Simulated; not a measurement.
## A hypothetical structure for SrTiP2

This structure for SrTiP2 is made up. Its elements were placed in a known structure type with a cell scaled to their sizes. What cell does the guess relax to, and how far off was it?

Main program and level: unnamed code; DFT, r2SCAN, plane-wave PAW, files of the set soft_1, scalar-relativistic, no spin, cell and ions relaxed at zero pressure; PAW set soft_1, in the first sound run; inputs show where later runs differ.

**1. The structure**

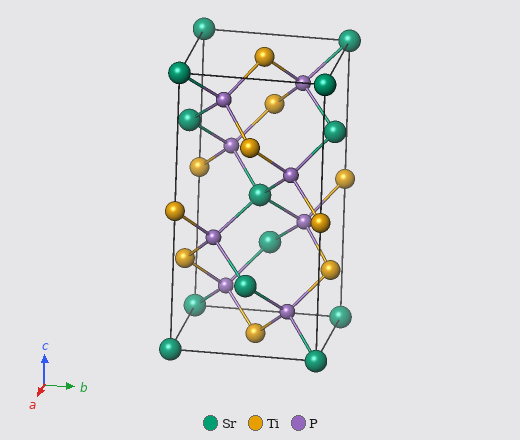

The starting structure, seen slightly off an axis (strontium teal, titanium orange, phosphorus purple). This picture shows the conventional cell, with its axes. Bonds to atoms that aren't drawn are left out. Some periodic images of atoms are drawn too.

**2. Relaxing cell and atoms**

The guess takes its coordinates from another compound and its volume from a rule, so the cell and any free coordinates are relaxed together.

input.yaml

```yaml
crystal:
  lattice:
    - [-3.09, 3.09, 6.076]
    - [3.09, -3.09, 6.076]
    - [3.09, 3.09, -6.076]
  atoms:
    - { symbol: Sr, position: [0.75, 0.25, 0.5] }
    - { symbol: Sr, position: [0.0, 0.0, 0.0] }
    - { symbol: Ti, position: [0.25, 0.75, 0.5] }
    - { symbol: Ti, position: [0.5, 0.5, 0.0] }
    - { symbol: P, position: [0.1448, 0.625, 0.0198] }
    - { symbol: P, position: [0.6052, 0.125, 0.9802] }
    - { symbol: P, position: [0.875, 0.8552, 0.4802] }
    - { symbol: P, position: [0.375, 0.3948, 0.5198] }
kpoints:
  mp_grid: { grid: [6, 6, 6] }
scf:
  occupations: { method: fermi_dirac, width: 0.05 }
hamiltonian:
  xc: r2scan
  pseudopotentials: { kind: paw, paw: { folder: soft_1 } }
relax:
  f_tol: 0.015
  max_steps: 70
  cell: {}
output:
  forces: true
  stress: true
```

The run is started by

```console
> dft run input.yaml --threads 4 --pin off --max-ram 10240MiB --backend cpu --events-out ev --progress --plain --runs-dir out
```

Numbers of over 12 decimals in the logs are rounded to 6 here.

What it wrote:

```text
Engine: dft, aarch64-unknown-linux-gnu
Pseudopotentials: kind: paw
Pseudopotential: Sr, paw, valence charge 10, recommended cutoff 500 eV (meta_gga), soft_1/Sr.paw
Pseudopotential: Ti, paw, valence charge 12, recommended cutoff 500 eV (meta_gga), soft_1/Ti.paw
Pseudopotential: P, paw, valence charge 5, recommended cutoff 500 eV (meta_gga), soft_1/P.paw
Functional definition: r2SCAN
  parameter k0 = 0.174
  parameter k1 = 0.065
  parameter a1 = 4.9479
  exchange = r2scan_x(k0 = k0, k1 = k1, a1 = a1)
  correlation = r2scan_c
Crystal: 8 atoms, lattice volume = 232.057 Å³
Basis set: ecut = 500 eV, 5863 PW (Γ), exchange–correlation on 240×240×240 points (64 copies of the dense FFT grid, shifted against one another)
Bands: 40, of which v1, the nominal top of the filled ones, is band 32 counted from 1 (31 counted from 0)
Symmetry: 8 space group operations
Space group: I-42d (ITA 122), of the structure as read, at distance tolerance 6.1e-5 Å
k-points: 30 of 216 (time reversal used)
Non-local potential: Sr, projectors of the file, l = 0: 3, l = 1: 2, l = 2: 2
Non-local potential: Ti, projectors of the file, l = 0: 3, l = 1: 2, l = 2: 3, l = 3: 1
Non-local potential: P, projectors of the file, l = 0: 2, l = 1: 2, l = 2: 1
PAW form: soft (Blöchl's): semilocal exchange-correlation on the pseudo side does not see the compensation charge
PAW frozen core: Sr, regenerated for the run's functional (the file was generated under x = pbe(κ = 0.804, μ = 0.219515), c = pbe(β = 0.066725))
PAW frozen core: Ti, regenerated for the run's functional (the file was generated under x = pbe(κ = 0.804, μ = 0.219515), c = pbe(β = 0.066725))
PAW frozen core: P, regenerated for the run's functional (the file was generated under x = pbe(κ = 0.804, μ = 0.219515), c = pbe(β = 0.066725))
PAW one-centre angular grid: Sr, 302 points (default); XC on 160 Gauss nodes
PAW one-centre angular grid: Ti, 590 points (default); XC on 160 Gauss nodes
PAW one-centre angular grid: P, 302 points (default); XC on 160 Gauss nodes
Initial density: superposition of atomic densities (chi_scale 0.1, normalization cell, long waves kept (reshape's long-wave potential 0.01 eV rms))
Initial wavefunctions: pseudopotential atomic-orbital guess
Functional: x = r2scan, c = r2scan; τ floored in thin density (d = 2e-4 eV/Å³)
SCF iter   1: F=—  HF=-15164.106535 eV  |F-HF|=—  |Δ(HF+E_count)|=         —  Δρ=7.45e-2  dr2=2.94e1  dr2_τ=8.29e-1  ethr=3.10e-3  ⟨swp⟩=11.3  Hψ=6824  notcnv=0
preconditioner: auto → Resta (q_TF=auto, 2.201 Å⁻¹)  ε∞=6.0  [insulator: Δε(μ)=2.180 eV  Ē_g=6.154 eV  σ=0.050 eV  W_gap=1.00  n_scr=36 (ndim 8)  ℏωp=13.8 eV  f_vac=0.000  D(μ)=0.00/eV (n_scr^D=0)  ε∞_Penn≈6.0]
SCF iter   2: F=—  HF=-15162.670851 eV  |F-HF|=—  |Δ(HF+E_count)|=    1.44e0  Δρ=1.18e-1  dr2=5.83e1  dr2_τ=2.77e0  ethr=3.10e-3  ⟨swp⟩=5.8  Hψ=3587  notcnv=0  defer=48
preconditioner: auto → Kerker (q_TF=auto, 2.201 Å⁻¹)  [metal: Δε(μ)=0.017 eV  Ē_g=4.104 eV  σ=0.050 eV  W_gap=0.09  n_scr=36 (ndim 8)  ℏωp=13.8 eV  f_vac=0.000  D(μ)=5.20/eV (n_scr^D=30)]
SCF iter   3: F=—  HF=-15160.064004 eV  |F-HF|=—  |Δ(HF+E_count)|=    2.61e0  Δρ=2.13e-2  dr2=1.89e0  dr2_τ=1.38e-1  ethr=3.10e-3  ⟨swp⟩=4.3  Hψ=2711  notcnv=0  defer=47
SCF iter   4: F=—  HF=-15161.394922 eV  |F-HF|=—  |Δ(HF+E_count)|=    1.33e0  Δρ=6.82e-2  dr2=2.04e1  dr2_τ=5.84e-1  ethr=2.96e-3  ⟨swp⟩=6.6  Hψ=3362  notcnv=0  recentre
SCF iter   5: F=—  HF=-15160.165510 eV  |F-HF|=—  |Δ(HF+E_count)|=    1.23e0  Δρ=1.11e-2  dr2=4.67e-1  dr2_τ=9.95e-3  ethr=2.96e-3  ⟨swp⟩=3.6  Hψ=2136  notcnv=0
SCF iter   6: F=—  HF=-15160.169637 eV  |F-HF|=—  |Δ(HF+E_count)|=   4.13e-3  Δρ=5.69e-3  dr2=1.59e-1  dr2_τ=2.41e-3  ethr=7.30e-4  ⟨swp⟩=3.9  Hψ=2256  notcnv=0
SCF iter   7: F=—  HF=-15160.170301 eV  |F-HF|=—  |Δ(HF+E_count)|=   6.64e-4  Δρ=9.42e-4  dr2=3.36e-3  dr2_τ=1.19e-4  ethr=2.48e-4  ⟨swp⟩=3.1  Hψ=1812  notcnv=0
SCF iter   8: F=—  HF=-15160.171262 eV  |F-HF|=—  |Δ(HF+E_count)|=   9.61e-4  Δρ=4.33e-4  dr2=4.21e-4  dr2_τ=3.27e-5  ethr=5.25e-6  ⟨swp⟩=2.4  Hψ=1835  notcnv=0
SCF iter   9: F=—  HF=-15160.171596 eV  |F-HF|=—  |Δ(HF+E_count)|=   3.34e-4  Δρ=3.43e-4  dr2=5.49e-4  dr2_τ=1.55e-5  ethr=6.58e-7  ⟨swp⟩=2.1  Hψ=1633  notcnv=0
SCF iter  10: F=—  HF=-15160.171568 eV  |F-HF|=—  |Δ(HF+E_count)|=   2.81e-5  Δρ=1.36e-4  dr2=8.12e-5  dr2_τ=1.17e-6  ethr=6.58e-7  ⟨swp⟩=1.7  Hψ=1228  notcnv=0
SCF iter  11: F=—  HF=-15160.171468 eV  |F-HF|=—  |Δ(HF+E_count)|=   1.00e-4  Δρ=2.80e-5  dr2=3.49e-6  dr2_τ=4.84e-8  ethr=1.27e-7  ⟨swp⟩=2.0  Hψ=1337  notcnv=0
SCF iter  12: F=-15160.171468 eV  HF=-15160.171468 eV  |F-HF|=1.54e-8  |Δ(HF+E_count)|=   1.96e-7  Δρ=3.48e-6  dr2=3.31e-8  dr2_τ=1.60e-9  ethr=1.56e-10  ⟨swp⟩=5.1  Hψ=5750  notcnv=0
SCF 1 converged in 12 iterations: F = -15160.171468 eV  dr2 = 3.31e-8
  greatest PAW one-centre occupation: 1.000 electrons in one spin orbital (limit 2), on the Ti atom at site 3 (counted from 0), in its partial waves of l = 0
relax step   1: F+E_penalty+E_count = -15160.17146776 eV  Δ(F+E_penalty+E_count) = +0.000e0 eV  max|allowed force component| = 3.302e0 eV/Å  Δτ_max = 0.0000 Å  P = -0.696 GPa  Ω = 232.057 Å³  (12 SCF iters, dr2 threshold 1.00e-7 eV, accepted)
Crystal: 8 atoms, lattice volume = 232.320 Å³
Basis set: ecut = 500 eV, 5895 PW (Γ), exchange–correlation on 240×240×240 points (64 copies of the dense FFT grid, shifted against one another)
Initial density: handed on by an earlier stage of this run
Initial wavefunctions: those handed on with the density
SCF iter   1: F=—  HF=-15162.348748 eV  |F-HF|=—  |Δ(HF+E_count)|=         —  Δρ=1.74e-2  dr2=2.07e0  dr2_τ=1.86e-1  ethr=3.10e-3  ⟨swp⟩=11.3  Hψ=5687  notcnv=0
preconditioner: auto → Resta (q_TF=auto, 2.201 Å⁻¹)  ε∞=8.6  [insulator: Δε(μ)=0.388 eV  Ē_g=4.990 eV  σ=0.050 eV  W_gap=0.96  n_scr=36 (ndim 8)  ℏωp=13.8 eV  f_vac=0.007  D(μ)=0.03/eV (n_scr^D=0)  ε∞_Penn≈8.6]
SCF iter   2: F=—  HF=-15162.352691 eV  |F-HF|=—  |Δ(HF+E_count)|=   3.94e-3  Δρ=2.07e-2  dr2=1.48e0  dr2_τ=1.02e-1  ethr=3.10e-3  ⟨swp⟩=3.6  Hψ=2262  notcnv=0
SCF iter   3: F=—  HF=-15162.177513 eV  |F-HF|=—  |Δ(HF+E_count)|=   1.75e-1  Δρ=4.79e-3  dr2=9.76e-2  dr2_τ=1.32e-3  ethr=2.31e-3  ⟨swp⟩=3.1  Hψ=1896  notcnv=0
SCF iter   4: F=—  HF=-15162.164817 eV  |F-HF|=—  |Δ(HF+E_count)|=   1.27e-2  Δρ=4.04e-3  dr2=8.14e-2  dr2_τ=2.26e-3  ethr=1.53e-4  ⟨swp⟩=3.9  Hψ=2909  notcnv=0
SCF iter   5: F=—  HF=-15162.158462 eV  |F-HF|=—  |Δ(HF+E_count)|=   6.36e-3  Δρ=1.45e-3  dr2=8.78e-3  dr2_τ=2.64e-4  ethr=1.27e-4  ⟨swp⟩=3.0  Hψ=1897  notcnv=0
[...]
relax step   7: F+E_penalty+E_count = -15163.47890723 eV  Δ(F+E_penalty+E_count) = -1.360e-1 eV  max|allowed force component| = 8.374e-2 eV/Å  Δτ_max = 0.0194 Å  P = -0.734 GPa  Ω = 221.196 Å³  energy of the carried Pulay correction = +1.517e-3 eV  (7 SCF iters, dr2 threshold 8.00e-7 eV, accepted)
relax step   8: F+E_penalty+E_count = -15163.59862565 eV  Δ(F+E_penalty+E_count) = -1.197e-1 eV  max|allowed force component| = 5.310e-2 eV/Å  Δτ_max = 0.0153 Å  P = -0.743 GPa  Ω = 214.546 Å³  energy of the carried Pulay correction = +2.483e-3 eV  (7 SCF iters, dr2 threshold 8.00e-7 eV, accepted)
relax step   9: F+E_penalty+E_count = -15163.64959560 eV  Δ(F+E_penalty+E_count) = -5.097e-2 eV  max|allowed force component| = 4.617e-2 eV/Å  Δτ_max = 0.0164 Å  P = +0.024 GPa  Ω = 204.995 Å³  energy of the carried Pulay correction = +3.921e-3 eV  (7 SCF iters, dr2 threshold 8.00e-7 eV, accepted)
relax step  10: F+E_penalty+E_count = -15163.65060526 eV  Δ(F+E_penalty+E_count) = -1.010e-3 eV  max|allowed force component| = 4.523e-3 eV/Å  Δτ_max = 0.0059 Å  P = +0.116 GPa  Ω = 205.609 Å³  energy of the carried Pulay correction = +3.827e-3 eV  (6 SCF iters, dr2 threshold 1.33e-7 eV, accepted)
relax step  11: F+E_penalty+E_count = -15163.65103145 eV  Δ(F+E_penalty+E_count) = -4.262e-4 eV  max|allowed force component| = 1.629e-2 eV/Å  Δτ_max = 0.0003 Å  P = -0.067 GPa  Ω = 205.713 Å³  energy of the carried Pulay correction = +3.811e-3 eV  (6 SCF iters, dr2 threshold 8.62e-8 eV, accepted)
relax step  12: F+E_penalty+E_count = -15163.65113326 eV  Δ(F+E_penalty+E_count) = -1.018e-4 eV  max|allowed force component| = 5.407e-3 eV/Å  Δτ_max = 0.0018 Å  P = +0.027 GPa  Ω = 205.457 Å³  energy of the carried Pulay correction = +3.850e-3 eV  (6 SCF iters, dr2 threshold 1.66e-8 eV, accepted)
Basis set: ecut = 500 eV, 5199 PW (Γ), exchange–correlation on 192×192×192 points (64 copies of the dense FFT grid, shifted against one another)
Initial wavefunctions: pseudopotential atomic-orbital guess (no wavefunctions were taken with the density)
iter 1 solved again at ethr=3.88e-6 eV; its pass at ethr=3.10e-3 eV (dr2=2.48e-3 eV) is discarded
SCF iter   1: F=—  HF=-15163.653595 eV  |F-HF|=—  |Δ(HF+E_count)|=         —  Δρ=2.51e-4  dr2=1.31e-5  dr2_τ=1.42e-4  ethr=3.88e-6  ⟨swp⟩=3.9  Hψ=10099  notcnv=0
eigensolver tolerance schedule: the retry pair's looser diagonalisation over-reported the residual by 188.15 of it (diagonalisation noise at 0.31 of the residual, at the tolerance the schedule requests for it); recorded, not acted on — ethr = c·dr2/N_el stays at c = 1.0e-1
preconditioner: auto → Resta (q_TF=auto, 2.246 Å⁻¹)  ε∞=7.9  [insulator: Δε(μ)=0.937 eV  Ē_g=5.598 eV  σ=0.050 eV  W_gap=1.00  n_scr=42 (ndim 8)  ℏωp=14.7 eV  f_vac=0.000  D(μ)=0.00/eV (n_scr^D=0)  ε∞_Penn≈7.9]
SCF iter   2: F=—  HF=-15163.653700 eV  |F-HF|=—  |Δ(HF+E_count)|=   1.05e-4  Δρ=1.33e-4  dr2=6.66e-6  dr2_τ=6.70e-6  ethr=2.05e-8  ⟨swp⟩=2.6  Hψ=2262  notcnv=0
SCF iter   3: F=—  HF=-15163.653736 eV  |F-HF|=—  |Δ(HF+E_count)|=   3.55e-5  Δρ=7.14e-5  dr2=1.66e-5  dr2_τ=8.88e-7  ethr=1.04e-8  ⟨swp⟩=2.0  Hψ=2160  notcnv=0
SCF iter   4: F=—  HF=-15163.653734 eV  |F-HF|=—  |Δ(HF+E_count)|=   1.71e-6  Δρ=9.22e-6  dr2=1.79e-7  dr2_τ=1.84e-8  ethr=1.04e-8  ⟨swp⟩=2.0  Hψ=1543  notcnv=0
SCF iter   5: F=—  HF=-15163.653595 eV  |F-HF|=—  |Δ(HF+E_count)|=   1.39e-4  Δρ=1.73e-6  dr2=5.24e-9  dr2_τ=2.08e-9  ethr=2.80e-10  ⟨swp⟩=2.7  Hψ=1979  notcnv=0
SCF iter   6: F=—  HF=-15163.653595 eV  |F-HF|=—  |Δ(HF+E_count)|=   1.97e-9  Δρ=6.46e-7  dr2=7.74e-10  dr2_τ=1.21e-10  ethr=8.19e-12  ⟨swp⟩=2.7  Hψ=2332  notcnv=0
SCF iter   7: F=—  HF=-15163.653595 eV  |F-HF|=—  |Δ(HF+E_count)|=  3.73e-10  Δρ=2.02e-7  dr2=1.15e-10  dr2_τ=6.47e-12  ethr=1.21e-12  ⟨swp⟩=2.6  Hψ=1792  notcnv=0
SCF iter   8: F=-15163.653595 eV  HF=-15163.653595 eV  |F-HF|=3.64e-12  |Δ(HF+E_count)|=  9.09e-12  Δρ=3.80e-8  dr2=3.21e-12  dr2_τ=4.30e-13  ethr=1.00e-12  ⟨swp⟩=6.0  Hψ=4688  notcnv=0
SCF 13 converged in 8 iterations: F = -15163.653595 eV  dr2 = 3.21e-12
relax step  13: F+E_penalty+E_count = -15163.65359508 eV  Δ(F+E_penalty+E_count) = -2.462e-3 eV  max|allowed force component| = 5.417e-3 eV/Å  Δτ_max = 0.0000 Å  P = +0.025 GPa  Ω = 205.457 Å³  stress off target by 3.13e-2 GPa  SCF on the basis re-selected at this cell (its energy is not comparable with the rows above)  (8 SCF iters)
basis re-selected at this cell: Δ(F+E_penalty+E_count) = -2.462e-3 eV, ΔP = -0.002 GPa vs the last step (what re-selecting the basis moved, of the pressure what is left beyond the Pulay correction that the steps carried, after the strain that the cell walked since its last selection, with what the two solves' SCF thresholds leave and, on support functions, any second-order correction that the steps lacked; it is no measure of the basis error at this ecutwfc). The dense FFT grid was sized anew with the basis: this SCF ran on 48×48×48 points, the steps before it on 60×60×60, so part of this shift can come from that change (see relax.cell in the input reference). [rest of the remark cut]
SCF converged after 8 iterations
Free energy (F): -15163.653595 eV
Harris-Foulkes:  -15163.653595 eV  (|F-HF|=3.64e-12)
Internal energy: -15163.653584 eV  (E = F + TS)
E sigma→0 (E₀):  -15163.653590 eV
Entropy (-TS):   -0.000011 eV (-0.001 meV/atom)
Fermi energy:    7.051049 eV
--- Per-component energies (eV) ---
  E_band       = -704.939128
  E_kinetic    = 1299.834404
  E_local      = -4337.535364  (includes V_loc(G=0)·N_el)
  E_nonlocal   = 710.955508
  E_hartree    = 1485.502039
  E_xc         = -826.358004
  E_vxc        = -922.644584  (∫ρ·V_xc dr)
  E_paw        = -9789.811540  (= ΣΔE_a)
  E_vpaw       = -476.625674  (= ΣTr[D̂ρ^β])
  E_aug_tail   = -0.000061  (compensation charges beyond the density's cutoff)
  E_vtau       = 50.072613  (kinetic-family band-sum trace: ∫τ·v_τ [+ j·A + Jᵃ·Aᵃ] dr)
  E_ewald      = -3705.078211
  E_core_change = -1.162354  (= ΣΔE_core)
  E_smearing   = -0.000011  (= −TS)
  E_closure    = 0.000000  (closes the sum)
  Σ components = -15163.653595   (vs F -15163.653595, Δ=0.00e0)
--- Forces (eV/Å), atoms counted from 1 ---
  atom   1  Sr     0.00000000    -0.00000000     0.00000000
  atom   2  Sr     0.00000000     0.00000000     0.00000000
  atom   3  Ti    -0.00000000    -0.00000000     0.00000000
  atom   4  Ti    -0.00000000     0.00000000     0.00000000
  atom   5  P     -0.00000000    -0.00541732     0.00000000
  atom   6  P     -0.00000000     0.00541732     0.00000000
  atom   7  P      0.00541732     0.00000000     0.00000000
  atom   8  P     -0.00541732     0.00000000     0.00000000
  max |Σ_I F_I| component: 6.51e-17 eV/Å
--- Stress (GPa, compression-positive) ---
        0.031273       0.000000       0.000000
        0.000000       0.031273       0.000000
        0.000000       0.000000       0.013693
  P = ⅓ Tr σ = 0.0254 GPa (0.254 kbar)
--- Relaxed structure (12 steps of the walk, 12 accepted, 1 SCFs on fresh bases) ---
  F+E_penalty+E_count = -15163.65359508 eV   max|allowed force component| = 5.417e-3 eV/Å   (the final SCF, on the basis selected at the relaxed cell)
  cell:  # Å, volume = 205.4573 Å³
    - [-3.487180, 3.487180, 4.223893]
    - [3.487180, -3.487180, 4.223893]
    - [3.487180, 3.487180, -4.223893]
  atoms:
    - { symbol: Sr, position: [0.750000, 0.25, 0.500000] }
    - { symbol: Sr, position: [-5.438554586901429e-19, 5.438554586901457e-19, 0] }
    - { symbol: Ti, position: [0.25, 0.750000, 0.500000] }
    - { symbol: Ti, position: [0.5, 0.5, 4.262671539931465e-18] }
    - { symbol: P, position: [0.200197, 0.625000, 0.075197] }
    - { symbol: P, position: [0.549803, 0.125000, 0.924803] }
    - { symbol: P, position: [0.875000, 0.799803, 0.424803] }
    - { symbol: P, position: [0.375000, 0.450197, 0.575197] }
```

Elapsed: 3 min, on 4 threads of Arm Neoverse V1, shared host; peak memory 1.5 GiB; 12 min of CPU time.

Relaxation path:

| step | energy less that of the first step (eV) | largest force component (eV/Å) | pressure (GPa) | volume (Å³) |
| --- | --- | --- | --- | --- |
| 1 | 0.0000 | 3.3018 | -0.70 | 232.06 |
| 2 | -1.9861 | 1.7203 | -1.38 | 232.32 |
| 3 | -2.8521 | 0.1151 | 1.21 | 224.77 |
| 4 | -2.9462 | 0.0990 | -0.07 | 230.12 |
| 5 | -3.0406 | 0.2142 | -0.62 | 230.78 |
| 6 | -3.1715 | 0.1264 | -0.71 | 226.73 |
| 7 | -3.3074 | 0.0837 | -0.73 | 221.20 |
| 8 | -3.4272 | 0.0531 | -0.74 | 214.55 |
| 9 | -3.4781 | 0.0462 | 0.02 | 205.00 |
| 10 | -3.4791 | 0.0045 | 0.12 | 205.61 |
| 11 | -3.4796 | 0.0163 | -0.07 | 205.71 |
| 12 | -3.4797 | 0.0054 | 0.03 | 205.46 |
| 13* | -3.4821 | 0.0054 | 0.03 | 205.46 |

Relaxation steps marked * repeat the geometry before them on a plane-wave basis chosen anew for their cell, so energy and pressure can jump there.

Forces are held to the 8 operations that the run works with; a distortion that breaks them can't arise in this run.

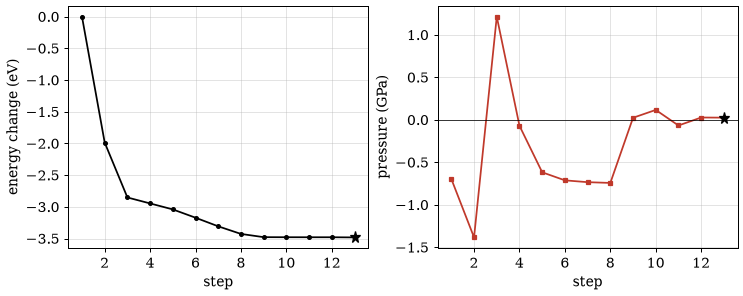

Energy and pressure along the relaxation. Stars mark steps on a basis chosen anew.

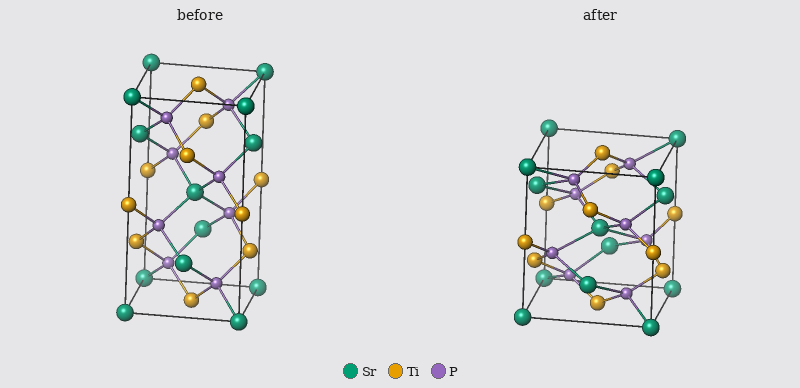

Before and after, at one scale. Bonds to atoms that aren't drawn are left out.

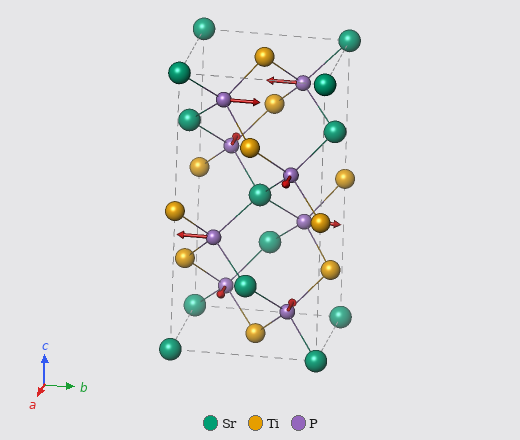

Displacements in the relaxation, exaggerated, measured against the changing cell; the longest in the cell stands for 0.39 Å. Bonds to atoms that aren't drawn are left out. Some periodic images of atoms are drawn too.

| cell as run | before | after | change |
| --- | --- | --- | --- |
| a (Å) | 7.484 | 6.493 | -13.2 % |
| b (Å) | 7.484 | 6.493 | -13.2 % |
| c (Å) | 7.484 | 6.493 | -13.2 % |
| α (°) | 131.23 | 115.03 | -12.3 % |
| β (°) | 131.23 | 115.03 | -12.3 % |
| γ (°) | 71.45 | 98.84 | +38.3 % |
| volume (Å³/atom) | 29.01 | 25.68 | -11.5 % |

The atoms that moved most (Å, as changes of fractional coordinates times the final cell):

| atom | dx | dy | dz | length |
| --- | --- | --- | --- | --- |
| P7 | -0.386 | 0.000 | 0.000 | 0.386 |
| P5 | 0.000 | 0.386 | 0.000 | 0.386 |
| P8 | 0.386 | 0.000 | 0.000 | 0.386 |
| P6 | 0.000 | -0.386 | 0.000 | 0.386 |

Numbers from this step:

```yaml
free_energy: -15163.6536 eV
fermi_energy: 7.051 eV
gap_by_band_count: 0.9373 eV
electrons: 64
symmetry_operations: 8
pressure: 0.02541 GPa
```

The shortest distance of each pair, which need not be the same contact before and after:

| pair | guess (Å) | relaxed (Å) |
| --- | --- | --- |
| P–Ti | 2.592 | 2.375 |
| P–Sr | 2.734 | 3.049 |
| P–P | 4.200 | 3.676 |
| Sr–Sr | 4.333 | 4.077 |
| Sr–Ti | 4.333 | 4.077 |

The relaxation ends with a largest force component of 0.0054 eV/Å and a pressure of 0.03 GPa.

(Continued in part 2 of 2.)

[Logs are printed without paths, hosts, clocks, repeated set-up lines and the standing remarks that a program may print on its own settings, such as how far it seeks lower states.]

[Hosts, paths, dates, database ids (printed as entryN), source tags and the programs' standing remarks are cut or masked in the printed files.]
